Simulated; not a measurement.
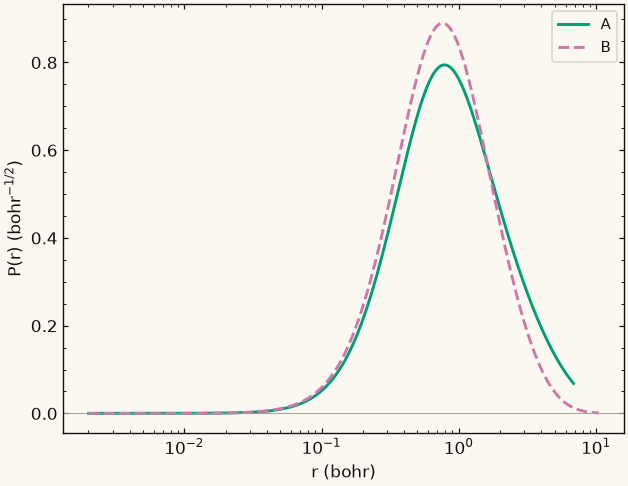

A free Mn atom was computed in two configurations: [Ar] 3d5 4s2; [Ar] 3d7. Theory: scalar-relativistic Kohn-Sham, PBE, spin-unpolarised, spherical densities, point nucleus (computed with the in-house radial solver).

The plot shows P(r) = r R(r) of the 3d orbital in both runs (large components where relativistic).

### Which curve belongs to which run?

A is [Ar] 3d7 (⟨r⟩ = 1.61 bohr, eigenvalue −1.50 eV); B is [Ar] 3d5 4s2 (⟨r⟩ = 1.22 bohr, eigenvalue −6.77 eV). The orbital is smaller where the other electrons screen the nucleus less.

Run times: of two timed runs behind this, the shorter needed 0.12 s of wall time and the longer 0.17 s, on one thread (processor not recorded).
